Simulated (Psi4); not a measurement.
**KF (SMILES [F][K]) at CCSD/def2-TZVPP**

Aim: the energy change on altering one bond length of KF at CCSD/def2-TZVPP, from 2 runs. 

The results are computed with Psi4 1.11.

### Step 1. The system as given

KF has 2 atoms, charge 0, and is taken as a singlet. As SMILES, `[F][K]`. The coordinates come from a PBE0-D4/def2-TZVP relaxation.

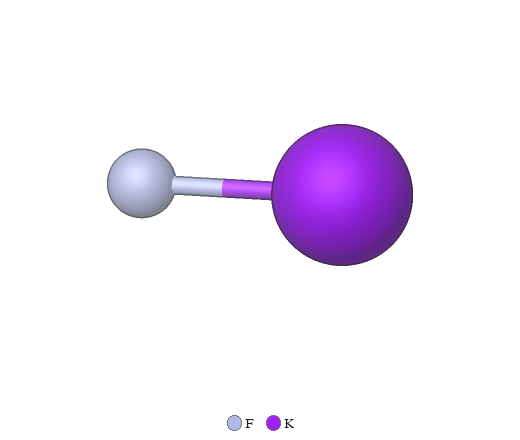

Viewed from a chosen angle; fluorine light blue, potassium purple.

### Step 2. The energy at CCSD/def2-TZVPP

File input.in:

```
memory 1.6 GB

molecule molecule1 {
  F
  K 1 2.188322
  symmetry c1
  no_reorient
  no_com
}

set basis def2-TZVPP
set puream true
set e_convergence 1e-09
set d_convergence 1e-08
set scf_type pk
set num_frozen_docc 6

E, wfn = energy("ccsd", return_wfn=True)
```

Launch:

```bash
psi4 -i input.in -o input.out -n 1
```

input.out:

```text
[...]
  Running in c1 symmetry.
[...]
  Nuclear repulsion =   41.351000001174420
[...]
  Multiplicity = 1
[...]
  Nalpha       = 14
  Nbeta        = 14
[...]
    Number of basis functions: 64
[...]
   @RHF iter   1:  -698.56760336551122   -6.65109e-01   8.38977e-03 ADIIS/DIIS
[...]
   @RHF iter  10:  -698.67344269494004   -1.36424e-12   3.27235e-09 DIIS
[...]
    Orbital Energies [Eh]
    ---------------------
    Doubly Occupied:
       1A   -133.499859     2A    -26.044339     3A    -14.456370
       4A    -11.486241     5A    -11.486241     6A    -11.485826
       7A     -1.717653     8A     -1.311332     9A     -0.928336
      10A     -0.928336    11A     -0.917468    12A     -0.414857
      13A     -0.409481    14A     -0.409481
[...]
  @RHF Final Energy:  -698.67344269494004
   => Energetics <=
    Nuclear Repulsion Energy =             41.3510000011744197
    One-Electron Energy =               -1049.0572438919939486
    Two-Electron Energy =                 309.0328011958794718
    Total Energy =                       -698.6734426949401495
[...]
 Multipole Moments:
 ------------------------------------------------------------------------------------
     Multipole            Electronic (a.u.)      Nuclear  (a.u.)        Total (a.u.)
 ------------------------------------------------------------------------------------
 L = 1.  Multiply by 2.5417464519 to convert [e a0] to [Debye]
 Dipole X            :          0.0000000            0.0000000            0.0000000
 Dipole Y            :         -0.0000000            0.0000000           -0.0000000
 Dipole Z            :          2.8124332            0.7345937            3.5470269
 Magnitude           :                                                    3.5470269
[...]
      * MP2 total energy                      = -699.104409697630217
[...]
      * CCSD total energy                     = -699.112490215422554
[...]
```

Wall time 6.6 s (1 thread of Intel Xeon 6975P-C (Granite Rapids), shared host); peak memory 0.31 GiB.

### Step 3. The distorted shape

File calc.py:

```python
import psi4

psi4.set_memory('1600 MB')
psi4.set_num_threads(1)
psi4.set_output_file('psi4.out', False)

mol = psi4.geometry("""
0 1
F
K 1 3.939
units angstrom
symmetry c1
""")

options = {'reference': 'rhf', 'puream': True, 'e_convergence': 1e-09, 'd_convergence': 1e-08, 'scf_type': 'pk', 'num_frozen_docc': 6}
psi4.set_options(options)

e_tot = psi4.energy('ccsd/def2-TZVPP')
print('E =', round(e_tot, 9))
```

Launch:

```bash
python calc.py
```

psi4.out:

```text
[...]
  Running in c1 symmetry.
[...]
  Nuclear repulsion =   22.972658802886517
[...]
  Multiplicity = 1
[...]
  Nalpha       = 14
  Nbeta        = 14
[...]
    Number of basis functions: 64
[...]
   @RHF iter   1:  -698.48299638947492   -6.73394e-01   8.44049e-03 ADIIS/DIIS
[...]
   @RHF iter  10:  -698.59105209833422   -4.20641e-12   5.02524e-09 DIIS
[...]
    Orbital Energies [Eh]
    ---------------------
    Doubly Occupied:
       1A   -133.611036     2A    -25.943364     3A    -14.567751
       4A    -11.597702     5A    -11.597702     6A    -11.597550
       7A     -1.824712     8A     -1.195169     9A     -1.032616
      10A     -1.032616    11A     -1.029244    12A     -0.305260
      13A     -0.305260    14A     -0.300348
[...]
  @RHF Final Energy:  -698.59105209833422
   => Energetics <=
    Nuclear Repulsion Energy =             22.9726588028865173
    One-Electron Energy =               -1011.2467639793917442
    Two-Electron Energy =                 289.6830530781709854
    Total Energy =                       -698.5910520983343304
[...]
 Multipole Moments:
 ------------------------------------------------------------------------------------
     Multipole            Electronic (a.u.)      Nuclear  (a.u.)        Total (a.u.)
 ------------------------------------------------------------------------------------
 L = 1.  Multiply by 2.5417464519 to convert [e a0] to [Debye]
 Dipole X            :         -0.0000000            0.0000000           -0.0000000
 Dipole Y            :         -0.0000000            0.0000000           -0.0000000
 Dipole Z            :          5.7588272            1.3222754            7.0811026
 Magnitude           :                                                    7.0811026
[...]
      * MP2 total energy                      = -699.019555657287583
[...]
      * CCSD total energy                     = -699.028078004531721
```

Standard output:

```text
E = -699.028078005
```

Wall time 8.1 s (1 thread of Intel Xeon 6975P-C (Granite Rapids), shared host); peak memory 0.31 GiB.

### Step 4. Results

At CCSD/def2-TZVPP, 6 core orbitals frozen:

| quantity | value |
| --- | --- |
| first shape: total energy | -699.11249 Eh |
| first shape: HOMO energy (Hartree–Fock orbitals) | -11.14 eV |
| first shape: LUMO energy (Hartree–Fock orbitals) | 0.02 eV |
| first shape: HOMO–LUMO gap (Hartree–Fock orbitals) | 11.16 eV |
| first shape: correlation energy (6 core orbitals frozen) | -439.0 mEh |
| first shape: T1 diagnostic | 0.012 |
| distorted shape: total energy | -699.02808 Eh |
| distorted shape: HOMO energy (Hartree–Fock orbitals) | -8.17 eV |
| distorted shape: LUMO energy (Hartree–Fock orbitals) | -0.95 eV |
| distorted shape: HOMO–LUMO gap (Hartree–Fock orbitals) | 7.22 eV |
| distorted shape: correlation energy (6 core orbitals frozen) | -437.0 mEh |
| distorted shape: T1 diagnostic | 0.018 |
| energy change with the F1–K2 bond stretched from 2.188 to 3.939 Å | 2.297 eV |

What this shows: With the F1–K2 bond stretched from 2.188 to 3.939 Å the energy rises by 2.30 eV (222 kJ/mol). The first shape isn't relaxed at this level, so the change isn't measured from a minimum.
